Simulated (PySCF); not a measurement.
# NiBr₄: ligand-field states

What do calculations give for the ligand-field states of NiBr₄?

Computed with PySCF 2.14.0 and routines of our own; the level stands in each step. Atoms count from 0.

## Step 1: The system as given

5 atoms, charge 0, states of the metal's open shell are computed; geometry from: model geometry, bond lengths from ionic radii.

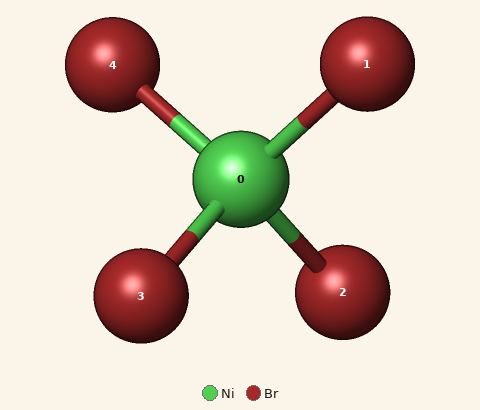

The starting geometry (nickel green, bromine red); sticks join atoms by distance alone.

## Step 2: Ligand-field states: state-averaged CASSCF

What the job is given:

```
{"job": {"kind": "lf", "basis": {"metal": "x2c-TZVPall", "ligand": "x2c-SVPall"}, "nevpt": true}, "charge": 0, "metal": "Ni", "open_shell": "d6"}
Ni     0.000000     0.000000     0.000000
Br     1.281717     1.281717     1.281718
Br    -1.281717    -1.281717     1.281718
Br    -1.281717     1.281717    -1.281718
Br     1.281717    -1.281717    -1.281718
```

Level: state-averaged CASSCF of the metal d shell, SC-NEVPT2 on the averaged canonical orbitals, state-interaction spin-orbit coupling.

Launch:

```
$ OMP_NUM_THREADS=1 python lf_run.py task.json out
```

This one command runs all jobs of the session in turn.

What it wrote:

```text
basis functions 176, electrons 168, active (6e, 5o)
stage 1: DIIS on the effective Fock matrix, level shift 0.30
cycle   1  E = -11927.3537996372  dE = -1.193e+04  max|g| = 3.291e+00
cycle   2  E = -11932.3431271041  dE = -4.989e+00  max|g| = 1.911e+00
cycle   3  E = -11934.2875721803  dE = -1.944e+00  max|g| = 1.133e+00
cycle   4  E = -11934.2595635797  dE =  2.801e-02  max|g| = 2.033e-01
cycle   5  E = -11933.8924739433  dE =  3.671e-01  max|g| = 4.693e-01
cycle   6  E = -11933.3969714973  dE =  4.955e-01  max|g| = 7.256e-01
cycle   7  E = -11933.1447835249  dE =  2.522e-01  max|g| = 7.607e-01
cycle   8  E = -11932.9046518704  dE =  2.401e-01  max|g| = 9.202e-01
cycle   9  E = -11932.8438568375  dE =  6.080e-02  max|g| = 9.479e-01
cycle  10  E = -11932.7440703110  dE =  9.979e-02  max|g| = 1.024e+00
cycle  11  E = -11932.7842060286  dE = -4.014e-02  max|g| = 9.369e-01
cycle  12  E = -11932.3722117654  dE =  4.120e-01  max|g| = 1.174e+00
cycle  13  E = -11932.3360323814  dE =  3.618e-02  max|g| = 1.144e+00
cycle  14  E = -11933.1355893950  dE = -7.996e-01  max|g| = 8.341e-01
cycle  15  E = -11933.1401293456  dE = -4.540e-03  max|g| = 8.721e-01
stage 2: quasi-Newton rotations from the point of smallest gradient
cycle  17  E = -11934.4030295230  dE = -1.435e-01  max|g| = 1.960e-01
cycle  19  E = -11934.4413457379  dE = -3.832e-02  max|g| = 2.746e-01
cycle  20  E = -11934.5040647959  dE = -6.272e-02  max|g| = 5.025e-01
cycle  23  E = -11934.6581751547  dE = -1.541e-01  max|g| = 2.053e-01
cycle  24  E = -11934.7705947887  dE = -1.124e-01  max|g| = 7.629e-02
cycle  25  E = -11934.8166684801  dE = -4.607e-02  max|g| = 7.646e-02
cycle  26  E = -11934.8204808110  dE = -3.812e-03  max|g| = 1.276e-02
cycle  27  E = -11934.8210765769  dE = -5.958e-04  max|g| = 1.304e-02
cycle  28  E = -11934.8216388760  dE = -5.623e-04  max|g| = 1.582e-02
cycle  29  E = -11934.8219786264  dE = -3.398e-04  max|g| = 1.331e-02
cycle  30  E = -11934.8222357255  dE = -2.571e-04  max|g| = 2.398e-03
cycle  31  E = -11934.8222490010  dE = -1.328e-05  max|g| = 1.212e-03
cycle  32  E = -11934.8222517655  dE = -2.765e-06  max|g| = 6.456e-04
cycle  33  E = -11934.8222520078  dE = -2.423e-07  max|g| = 1.603e-04
cycle  34  E = -11934.8222520491  dE = -4.131e-08  max|g| = 1.103e-04
cycle  35  E = -11934.8222520592  dE = -1.009e-08  max|g| = 4.902e-05
cycle  36  E = -11934.8222520632  dE = -3.969e-09  max|g| = 2.784e-05
cycle  37  E = -11934.8222520651  dE = -1.864e-09  max|g| = 2.702e-05
cycle  38  E = -11934.8222520658  dE = -7.240e-10  max|g| = 7.241e-06
converged average energy = -11934.8222520658

 mult deg   label        CASSCF/cm-1   NEVPT2/cm-1
   1   1   1A1                 0.0           0.0
   1   2   1E             -64771.8      492426.3
   1   1   1A1            -52907.6      498975.9
   3   3   3T1            -70829.1      499805.1
   5   2   5E             -89448.2      500595.3
   1   3   1T2            -30502.9      502137.4
   1   2   1E             -71375.1      502627.2
   3   3   3T2            -40597.3      503021.4
   1   3   1T2            -69654.9      504037.3
   1   1   1A1            -69920.5      505565.6
   3   3   3T1            -80081.3      505864.1
   3   3   3T1            -68139.2      506298.0
   3   3   3T2            -79245.4      507044.1
   3   1   3A1            -74609.1      508197.0
   1   3   1T2            -59160.5      508456.9
   1   3   1T1            -41407.4      508886.4
   3   1   3A2            -76148.8      510429.5
   3   2   3E             -78469.3      510576.8
   1   3   1T2            -74867.6      511355.3
   3   3   3T1            -75437.3      512448.2
   1   3   1T1            -72943.0      513020.0
   1   1   1A2            -72156.8      513451.6
   3   2   3E             -70235.6      513844.6
   3   3   3T1            -43611.3      514364.7
   5   3   5T2            -85708.4      516245.2
   3   2   3E             -75376.4      516714.7
   3   3   3T2            -68554.9      517225.2
   1   1   1A1            -26697.0      518050.4
   1   3   1T1            -63907.7      519721.2
   3   3   3T1            -61912.3      519874.8
   3   3   3T2            -74064.5      520457.6
   3   1   3A2            -57644.4      520583.6
   1   3   1T2            -54622.9      520916.5
   1   3   1T2            -67424.4      521666.0
   1   2   1E             -50021.8      525300.5
   3   3   3T2            -65583.8      527812.5
   1   1   1A1            -64663.6      528702.4
   3   3   3T1            -51046.4      528896.0
   1   3   1T1            -55110.4      529153.5
   1   1   1A2            -60381.5      529672.6
   1   2   1E             -65454.5      529799.1
   1   3   1T2            -37809.1      530361.6
   1   2   1E             -38737.5      535538.4

spin-orbit levels / cm-1
      0.00  x1  1A1 1.00
 492391.41  x2  1E 1.00
 498421.34  x1  1A1 0.66 3T1 0.32
 499506.23  x3  3T1 0.96
 499747.74  x1  3T1 0.64 1A1 0.32 5E 0.04
 499952.70  x3  3T1 0.97
 499959.66  x2  3T1 0.94 5E 0.05
 500524.00  x1  5E 0.98
 500540.26  x3  5E 0.96
 500558.31  x2  5E 0.94 3T1 0.05
 500558.38  x3  5E 0.96
 500568.31  x1  5E 0.95 3T1 0.04
 502062.77  x3  1T2 0.96 3T2 0.04
 502528.81  x1  3T2 0.98
 502582.05  x2  1E 0.97
 502778.60  x3  3T2 0.94 1T2 0.04
 503180.05  x3  3T2 0.98
 503242.59  x2  3T2 0.97
 504010.38  x3  1T2 0.98
 505228.60  x1  1A1 0.57 3T1 0.33 3T1 0.10
 505392.51  x1  3T1 0.61 3T1 0.20 1A1 0.17
 505560.49  x3  3T1 0.94 3T1 0.04
 506025.69  x3  3T1 0.90 3T1 0.08
 506060.42  x2  3T1 0.88 3T1 0.11
 506111.10  x3  3T1 0.89 3T2 0.06 3T1 0.04
 506309.90  x1  3T1 0.64 3T2 0.25 3T1 0.10
 506309.92  x1  3T1 0.64 3T2 0.25 3T1 0.10
 506394.48  x1  3T1 0.68 1A1 0.26 3T1 0.05
 506408.03  x3  3T1 0.89 3T1 0.08
 506756.19  x3  3T2 0.93 3T1 0.06
```

It took 34 s on 1 thread of Arm Neoverse V2, shared host; peak memory 0.52 GiB.

Warnings kept with the result: an active orbital is not mainly the metal shell.

An active orbital is only 43 % metal, under the run's own bar for a metal shell, so levels, ζ, ground spin and magnetism of this run may not be those of the metal's shell and are not read here.

## Step 3: Ligand-field states: state-averaged CASSCF (angle to the S4 axis at 45°)

What the job is given:

```
{"job": {"kind": "lf", "basis": {"metal": "x2c-TZVPall", "ligand": "x2c-SVPall"}, "nevpt": true, "reuse": true}, "charge": 0, "metal": "Ni", "open_shell": "d6"}
Ni     0.000000     0.000000     0.000000
Br     1.110000     1.110000     1.569777
Br    -1.110000    -1.110000     1.569777
Br    -1.110000     1.110000    -1.569777
Br     1.110000    -1.110000    -1.569777
```

With the program's defaults for keys left out, this is: state-averaged CASSCF of the metal d shell, SC-NEVPT2 on the averaged canonical orbitals, state-interaction spin-orbit coupling.

What it wrote:

```text
basis functions 176, electrons 168, active (6e, 5o)
start from the orbitals of the previous structure
stage 1: DIIS on the effective Fock matrix, level shift 0.30
cycle   1  E = -11929.8513246137  dE = -1.193e+04  max|g| = 5.491e+00
cycle   2  E = -11933.8090731597  dE = -3.958e+00  max|g| = 5.168e-01
cycle   3  E = -11934.2138673121  dE = -4.048e-01  max|g| = 6.761e-01
cycle   4  E = -11934.1714602947  dE =  4.241e-02  max|g| = 1.577e-01
cycle   5  E = -11934.2062872709  dE = -3.483e-02  max|g| = 7.806e-02
cycle   6  E = -11934.1731934475  dE =  3.309e-02  max|g| = 2.783e-01
cycle   7  E = -11934.2326721949  dE = -5.948e-02  max|g| = 2.179e-01
cycle   8  E = -11934.1771356847  dE =  5.554e-02  max|g| = 3.299e-01
cycle   9  E = -11934.2558732149  dE = -7.874e-02  max|g| = 2.099e-01
cycle  10  E = -11934.2276265209  dE =  2.825e-02  max|g| = 3.026e-01
...
cycle  35  E = -11934.7963401584  dE = -1.642e-05  max|g| = 1.662e-03
cycle  36  E = -11934.7963482979  dE = -8.139e-06  max|g| = 6.868e-04
cycle  37  E = -11934.7963508137  dE = -2.516e-06  max|g| = 4.673e-04
cycle  38  E = -11934.7963515394  dE = -7.257e-07  max|g| = 2.778e-04
cycle  39  E = -11934.7963517391  dE = -1.997e-07  max|g| = 1.257e-04
cycle  40  E = -11934.7963518441  dE = -1.050e-07  max|g| = 1.097e-04
cycle  41  E = -11934.7963518981  dE = -5.395e-08  max|g| = 1.019e-04
cycle  42  E = -11934.7963519164  dE = -1.837e-08  max|g| = 4.988e-05
cycle  44  E = -11934.7963519187  dE = -2.256e-09  max|g| = 4.257e-05
cycle  45  E = -11934.7963519206  dE = -1.930e-09  max|g| = 1.225e-05
cycle  46  E = -11934.7963519208  dE = -2.183e-10  max|g| = 5.198e-06
converged average energy = -11934.7963519208

 mult deg   label        CASSCF/cm-1   NEVPT2/cm-1
   1   1   1A2                 0.0           0.0
   3   1   3A2             -4299.2       16112.3
   3   1   3B2             -8476.5       21225.5
   1   1   1B2              2500.4       51745.9
   3   2   3E             -47709.3       57770.5
   1   1   1A1            -34705.5       63761.2
   3   2   3E             -58895.1       71323.9
   1   2   1E             -41369.2       76278.0
   1   2   1E             -52461.3       76609.2
   1   1   1A1              3322.5       78436.8
   5   1   5A1            -67267.8       85959.0
   3   1   3A2            -52276.5       86939.4
   1   2   1E             -58742.7       88859.1
   3   2   3E             -62615.8       89856.3
   1   1   1A1            -42503.2       91002.8
   1   1   1B1            -49176.7       91197.0
   3   1   3B1            -26075.5       93067.0
   1   1   1A1            -19255.3       94026.5
   1   1   1B1            -13001.1       94933.7
   5   1   5B1            -75716.0       95076.6
   1   1   1A1            -49300.2       95601.2
   3   1   3A1            -55356.8       96574.2
   1   1   1A1            -35076.9       97269.6
   3   1   3B1            -44781.5       97374.8
   3   1   3A1            -52782.4       97980.3
   3   1   3A1            -57987.7       98878.7
   1   1   1B2            -54668.0       98889.1
   3   1   3B2            -60801.6       99169.3
   3   1   3A2            -67637.7       99198.7
   1   1   1B1            -39363.1      101399.9
   3   1   3B1            -64148.2      102252.9
   5   1   5B2            -76762.6      102408.7
   1   1   1B2            -42503.6      103781.2
   1   1   1A1            -12813.9      103949.1
   3   1   3B2            -51684.9      104004.4
   1   1   1B1            -59824.5      104865.9
   3   1   3A1            -68418.0      105396.7
   3   1   3B1            -60425.3      105906.6
   3   1   3A2            -42859.2      105962.1
   1   1   1A1            -52769.0      106640.0
   3   2   3E             -22485.9      106721.6
   1   1   1B2            -37430.0      106933.2
   3   1   3B1            -56995.3      107265.5
   1   1   1A2            -36352.1      107406.7
   1   1   1B2            -50696.7      107410.4
   1   1   1A2            -57382.9      108008.1
   3   1   3B2            -65539.2      108120.5
   3   1   3A2            -57473.8      108507.1
   1   2   1E             -13954.0      108559.9
   3   1   3A2            -60947.5      108632.0
   5   2   5E             -62072.9      108779.4
   3   2   3E             -33152.9      109261.7
   1   2   1E             -37485.2      109518.3
   1   2   1E             -28449.8      110324.5
   3   1   3A2            -38668.0      110684.5
   3   2   3E             -49172.2      110759.0
   1   1   1B2            -60556.6      110769.8
   1   1   1B1            -54385.9      111049.7
   3   1   3B2            -56963.7      111457.8
   3   2   3E             -53310.0      111609.0

spin-orbit levels / cm-1
      0.00  x1  1A2 1.00
  16106.93  x1  3A2 1.00
  16111.44  x2  3A2 1.00
  21223.04  x2  3B2 1.00
  21223.12  x1  3B2 1.00
  51738.59  x1  1B2 1.00
  57544.54  x1  3E 1.00
  57585.67  x1  3E 1.00
  57753.75  x2  3E 1.00
  57927.86  x1  3E 1.00
  57930.17  x1  3E 1.00
  63761.76  x1  1A1 1.00
  70953.11  x1  3E 1.00
  70954.81  x1  3E 1.00
  71281.52  x2  3E 0.99
  71677.01  x1  3E 1.00
  71677.22  x1  3E 1.00
  76282.86  x2  1E 0.99
  76597.93  x2  1E 0.99
  78416.98  x1  1A1 1.00
  85907.18  x1  5A1 0.98
  85918.90  x2  5A1 0.99
  85951.33  x2  5A1 1.00
  86917.82  x1  3A2 0.98
  86950.98  x2  3A2 0.99
  88805.59  x2  1E 0.97
  89565.53  x1  3E 0.99
  89579.66  x1  3E 1.00
  89849.47  x2  3E 0.97
  89981.42  x1  3E 0.92 1A1 0.07
```

Run time: 34 s. Hardware: 1 thread of Arm Neoverse V2, shared host; peak memory 0.53 GiB.

Warnings kept with the result: an active orbital is not mainly the metal shell.

An active orbital is only 36 % metal, under the run's own bar for a metal shell, so levels, ζ, ground spin and magnetism of this run may not be those of the metal's shell and are not read here.

## Step 4: Ligand-field states: state-averaged CASSCF (angle to the S4 axis at 50°)

What the job is given:

```
{"job": {"kind": "lf", "basis": {"metal": "x2c-TZVPall", "ligand": "x2c-SVPall"}, "nevpt": true, "reuse": true}, "charge": 0, "metal": "Ni", "open_shell": "d6"}
Ni     0.000000     0.000000     0.000000
Br     1.202519     1.202519     1.426988
Br    -1.202519    -1.202519     1.426988
Br    -1.202519     1.202519    -1.426988
Br     1.202519    -1.202519    -1.426988
```

Method: state-averaged CASSCF of the metal d shell, SC-NEVPT2 on the averaged canonical orbitals, state-interaction spin-orbit coupling.

What it wrote:

```text
basis functions 176, electrons 168, active (6e, 5o)
start from the orbitals of the previous structure
stage 1: DIIS on the effective Fock matrix, level shift 0.30
cycle   1  E = -11932.5886323146  dE = -1.193e+04  max|g| = 3.196e+00
cycle   2  E = -11934.1671021284  dE = -1.578e+00  max|g| = 4.442e-01
cycle   3  E = -11934.4549600091  dE = -2.879e-01  max|g| = 1.681e-01
cycle   4  E = -11934.2150400704  dE =  2.399e-01  max|g| = 1.463e-01
cycle   5  E = -11934.2469595696  dE = -3.192e-02  max|g| = 3.031e-01
cycle   6  E = -11934.4800099438  dE = -2.331e-01  max|g| = 1.274e-01
cycle   7  E = -11934.5024429997  dE = -2.243e-02  max|g| = 2.308e-01
cycle   8  E = -11934.2257307890  dE =  2.767e-01  max|g| = 6.406e-01
cycle   9  E = -11933.9614612091  dE =  2.643e-01  max|g| = 8.458e-01
cycle  10  E = -11933.9011728287  dE =  6.029e-02  max|g| = 9.010e-01
cycle  11  E = -11933.6948348055  dE =  2.063e-01  max|g| = 1.034e+00
cycle  12  E = -11933.8094027328  dE = -1.146e-01  max|g| = 9.621e-01
cycle  13  E = -11933.4790560373  dE =  3.303e-01  max|g| = 1.161e+00
cycle  14  E = -11933.8952121600  dE = -4.162e-01  max|g| = 9.034e-01
cycle  15  E = -11933.3022605755  dE =  5.930e-01  max|g| = 1.293e+00
stage 2: quasi-Newton rotations from the point of smallest gradient
cycle  18  E = -11934.5083210320  dE = -2.831e-02  max|g| = 8.483e-02
cycle  19  E = -11934.5780895896  dE = -6.977e-02  max|g| = 1.065e-01
cycle  20  E = -11934.6221288541  dE = -4.404e-02  max|g| = 2.296e-01
cycle  22  E = -11934.6329207474  dE = -1.079e-02  max|g| = 3.527e-01
cycle  23  E = -11934.7664950861  dE = -1.336e-01  max|g| = 8.194e-02
cycle  24  E = -11934.7849253431  dE = -1.843e-02  max|g| = 1.321e-01
cycle  27  E = -11934.7920334436  dE = -7.108e-03  max|g| = 8.872e-02
cycle  28  E = -11934.8044760061  dE = -1.244e-02  max|g| = 3.215e-02
cycle  29  E = -11934.8117765834  dE = -7.301e-03  max|g| = 4.114e-02
cycle  30  E = -11934.8152959249  dE = -3.519e-03  max|g| = 2.916e-02
cycle  31  E = -11934.8166287977  dE = -1.333e-03  max|g| = 9.094e-03
cycle  32  E = -11934.8168562539  dE = -2.275e-04  max|g| = 4.354e-03
cycle  33  E = -11934.8168932412  dE = -3.699e-05  max|g| = 2.141e-03
cycle  34  E = -11934.8169018400  dE = -8.599e-06  max|g| = 7.725e-04
cycle  35  E = -11934.8169056406  dE = -3.801e-06  max|g| = 5.914e-04
cycle  36  E = -11934.8169063290  dE = -6.884e-07  max|g| = 4.079e-04
cycle  37  E = -11934.8169067025  dE = -3.735e-07  max|g| = 1.494e-04
cycle  38  E = -11934.8169067617  dE = -5.916e-08  max|g| = 9.746e-05
cycle  39  E = -11934.8169067750  dE = -1.336e-08  max|g| = 1.979e-05
cycle  40  E = -11934.8169067762  dE = -1.233e-09  max|g| = 7.987e-06
converged average energy = -11934.8169067762

 mult deg   label        CASSCF/cm-1   NEVPT2/cm-1
   1   1   1A1                 0.0           0.0
   3   1   3A2            -70412.1      743481.6
   1   1   1B2            -28843.0      743863.8
   3   1   3B2            -38987.1      748509.3
   1   1   1A1            -67207.5      751281.7
   1   1   1A2            -37249.0      754148.9
   3   2   3E             -72072.2      755501.7
   5   1   5A1            -90198.4      756237.1
   1   1   1A1            -54522.6      756943.1
   3   2   3E             -83496.5      756950.8
   3   1   3A2            -40619.7      757271.1
   5   1   5B1            -92846.9      759522.4
   1   1   1B1            -66767.3      759707.2
   3   2   3E             -70604.4      760243.5
   1   1   1A1            -73549.6      760770.9
   3   2   3E             -43232.1      762929.9
   1   2   1E             -33486.0      762973.5
   1   2   1E             -78809.7      764063.6
   3   1   3A2            -83692.1      764452.8
   3   1   3A1            -76589.8      765524.0
   3   1   3B2            -81273.1      765626.2
   3   2   3E             -81141.4      765864.9
   1   2   1E             -71387.4      765949.6
   1   1   1B1            -72311.9      766043.2
   1   2   1E             -74594.2      766052.8
   1   2   1E             -64915.5      766271.9
   3   1   3A1            -78559.6      767728.9
   1   2   1E             -60466.3      767778.3
   3   1   3B1            -81044.9      767929.2
   1   1   1B2            -70861.9      768006.8
   1   2   1E             -45545.5      768352.6
   1   1   1B2            -76552.1      768583.5
   3   1   3A1            -72814.9      768670.8
   1   1   1A1            -72494.9      769428.8
   3   1   3B1            -79250.5      769703.3
   3   2   3E             -76835.6      770016.1
   1   1   1B1            -75530.1      770095.4
   1   1   1B2            -57207.2      770656.4
   1   1   1B2            -61999.4      770760.8
   1   1   1A2            -75689.8      771531.2
   5   1   5B2            -91663.8      771827.0
   1   1   1A1            -70474.9      772305.2
   3   1   3B1            -70185.0      772401.3
   3   1   3B1            -76130.1      772723.6
   3   1   3A1            -82536.5      772787.1
   3   1   3A2            -79127.6      773922.7
   3   1   3A2            -64043.7      774048.3
   5   2   5E             -85981.5      774813.1
   3   1   3B2            -79582.6      775340.1
   1   1   1B1            -61262.5      775342.4
   3   1   3B2            -70329.0      775534.9
   1   1   1A1            -27309.8      776175.6
   3   1   3A2            -74703.5      777986.2
   3   2   3E             -62851.8      778132.8
   3   1   3B1            -58623.5      778153.7
   3   2   3E             -46618.8      778580.0
   3   2   3E             -74211.8      778705.6
   1   1   1A2            -66717.1      778745.9
   1   1   1B2            -74143.2      778769.1
   3   2   3E             -68265.4      778875.6

spin-orbit levels / cm-1
      0.00  x1  1A1 1.00
 743426.89  x1  3A2 1.00
 743461.59  x2  3A2 1.00
 743844.35  x1  1B2 1.00
 748482.65  x2  3B2 1.00
 748485.05  x1  3B2 1.00
 751250.75  x1  1A1 1.00
 754058.38  x1  1A2 0.96 3E 0.03
 755136.76  x1  3E 0.87 1A1 0.06 3E 0.03
 755310.25  x1  3E 0.94
 755432.27  x2  3E 0.96 5A1 0.04
 755543.45  x1  3E 0.92 5A1 0.07
 755565.18  x1  3E 0.92 5A1 0.08
 756062.04  x1  5A1 0.80 3E 0.14 3E 0.06
 756062.45  x1  5A1 0.80 3E 0.14 3E 0.06
 756079.78  x2  5A1 0.82 3E 0.13 3E 0.04
 756085.04  x1  5A1 0.80 3E 0.14 3E 0.04
 756650.38  x1  3E 0.97
 756740.90  x1  3E 0.68 5A1 0.15 1A1 0.11
 756973.94  x1  1A1 0.71 3E 0.14 3A2 0.08
 757020.16  x2  3E 0.85 5A1 0.13
 757212.90  x2  3A2 0.98
 757233.83  x1  3A2 0.89 1A1 0.09
 757381.36  x1  3E 0.86 5A1 0.12
 757390.64  x1  3E 0.86 5A1 0.12
 759297.92  x1  5B1 0.85 3E 0.14
 759300.63  x1  5B1 0.84 3E 0.13
 759363.50  x2  5B1 0.87 3E 0.12
 759392.19  x1  5B1 0.87 3E 0.11
 759679.04  x1  1B1 0.92 5B1 0.04 3E 0.03
```

Wall time 30 s (1 thread of Arm Neoverse V2, shared host); peak memory 0.53 GiB.

Warnings kept with the result: an active orbital is not mainly the metal shell.

An active orbital is only 42 % metal, under the run's own bar for a metal shell, so levels, ζ, ground spin and magnetism of this run may not be those of the metal's shell and are not read here.

(Part 1 of 3 ends here.)
